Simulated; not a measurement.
# NbSbO₃: what the fields show

The calculation's input:

```
crystal:
  lattice:
    - [7.5479788921, 0.0, -0.0476686966]
    - [0.0, 3.1395967983, 0.0]
    - [-1.9973092405, 0.0, 7.4655484937]
  atoms:
    - { symbol: Nb, position: [0.5260320821, 0.5, 0.0607429438] }
    - { symbol: Nb, position: [0.4723215512, 0.5, 0.5472045979] }
    - { symbol: Sb, position: [0.9473981667, 0.0, 0.631697247] }
    - { symbol: Sb, position: [0.0557995672, 0.0, 0.0287205409] }
    - { symbol: O, position: [0.6776948569, 0.0, 0.0518951803] }
    - { symbol: O, position: [0.3279818992, 0.0, 0.0245824863] }
    - { symbol: O, position: [0.6730225971, 0.0, 0.6153677825] }
    - { symbol: O, position: [0.3223407965, 0.0, 0.4628232876] }
    - { symbol: O, position: [0.4462904156, 0.5, 0.7750352246] }
    - { symbol: O, position: [0.5511180677, 0.5, 0.3019307091] }
basis:
  ecutwfc: 420
kpoints:
  mp_grid: { grid: [4, 10, 4] }
hamiltonian:
  xc: pbe
scf:
  occupations: { method: gaussian, width: 0.1 }
output:
  forces: true
  stress: true
  eigenvalues: true
  write_density: true
  write_potential: true
  elf: true
  volumetric_format: npy
relax:
  adjacent_minimum: "off"
  f_tol: 0.001
  max_steps: 60
  cell: { stress_tol: 0.01 }
```

Launched as:

```sh
dft run input.yaml --threads 3 --pin off --max-ram 7680MiB --backend cpu --events-out ev --progress --plain --runs-dir out
```

Below, planes, directions and counts refer to the conventional cell (a = 7.56 Å, b = 3.14 Å, c = 7.72 Å, α = 90.00°, β = 105.53°, γ = 90.00°).

The fields are those of the relaxed geometry.

Space group Pm; a generated structure, not necessarily the stable one.

Computed with DFT PBE, scalar-relativistic, plane waves, PAW.

In a PAW calculation such maps are meaningful between the atoms, not at the nuclei.

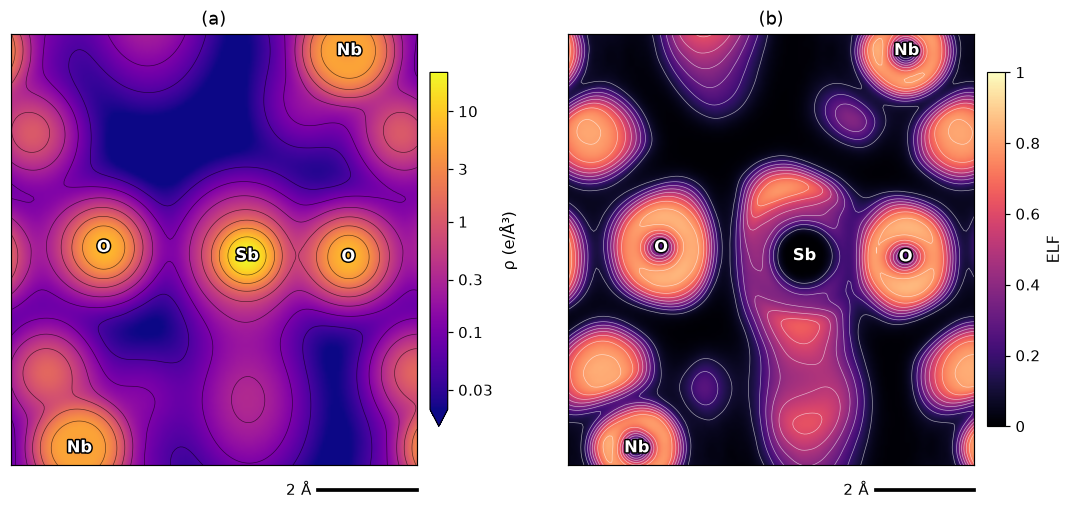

Figure 1. (a) valence pseudo-density; (b) ELF on the (011̄) plane of the conventional cell.

Q: What does the map show?

A: Atoms in the plane: Nb, Sb and O.
Atoms just off the plane (O, 0.7 Å away) can leave unmarked features too.
Sb–O (2.06 Å): the density is about 0.67 e/Å³ at the midpoint; the ELF peaks at about 0.80 in the valence shell of O, 0.6 Å from its nucleus, and is about 0.25 at the midpoint (no shared electron pair shows on this line).
Between the atoms the lowest density in this plane is 0.007 e/Å³.
The ELF also peaks beside Sb, away from the bonds: lone-pair regions.
The features right at Nb lie inside the PAW spheres, where the map follows smoothed inner orbitals and isn't to be read closely.

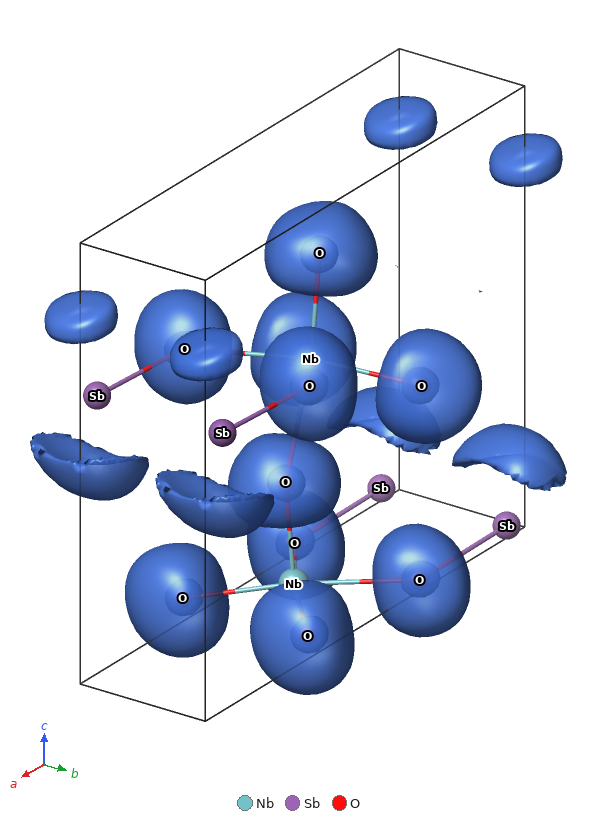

Figure 2. Isosurface of the electron localisation function at 0.65 (blue), seen at an oblique angle. Only the valence region is drawn (cores and ρ < 0.01 e/Å³ removed). Sticks mark near contacts.

Q: Identify the bonds, lone pairs and shells in this picture.

A: The ELF exceeds this value in two lobes on Sb, pointing away from the bonds (lone pairs), six regions wrapped around O (the valence shell of each) and one region wrapped around Sb (its valence shell), counted in one cell of 10 atoms. Regions shared between cells count once. Along the contacts the grid gives the following. Nb–O (1.82 Å): the ELF peaks at about 0.80 in the valence shell of O, 0.5 Å from its nucleus, and drops to about 0.30 between the two atoms. Sb–O (2.04 Å): the ELF peaks at about 0.80 in the valence shell of O, 0.6 Å from its nucleus, and is about 0.30 at the midpoint (no shared electron pair shows on this line).

Q: Metal or insulator at this level of theory?

A: It is metallic or semimetallic at this level of theory: no gap opens; semilocal functionals without U, or without the true magnetic order, often close the gap of such compounds.

Run time: the PBE cell relaxation behind this (10 atoms in its input) needed 2.8 min of wall time on 3 threads of Intel Xeon 6975P-C (Granite Rapids), with a peak memory of 0.81 GiB. The host was shared with other jobs. The program was a development build.
